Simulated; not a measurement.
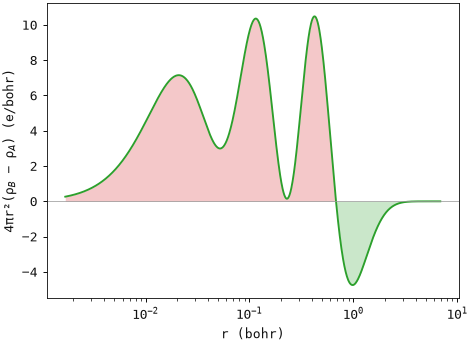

Two nuclei with the same 28 electrons, [Ar] 3d10, were computed: Se⁶⁺; Zn²⁺. Computed with the in-house radial solver: non-relativistic Kohn-Sham, LB94 model potential, spin-polarised, spherical densities, point nucleus.

The plot shows the radial density of run B less that of run A; on the logarithmic r axis, areas aren't charges.

Q: Which run is A and which is B? Where does the charge move?

Answer: A is Zn²⁺; B is Se⁶⁺. B holds 3.9 electrons more than A where the difference is positive (most at r = 0.42 bohr) and 3.9 electrons fewer where it is negative (most at r = 0.99 bohr), with no net change. The larger nuclear charge draws every shell in.

Time and hardware: of two timed runs behind this, the shorter needed 5.4 s of wall time and the longer 6.1 s, on one thread (processor not recorded).
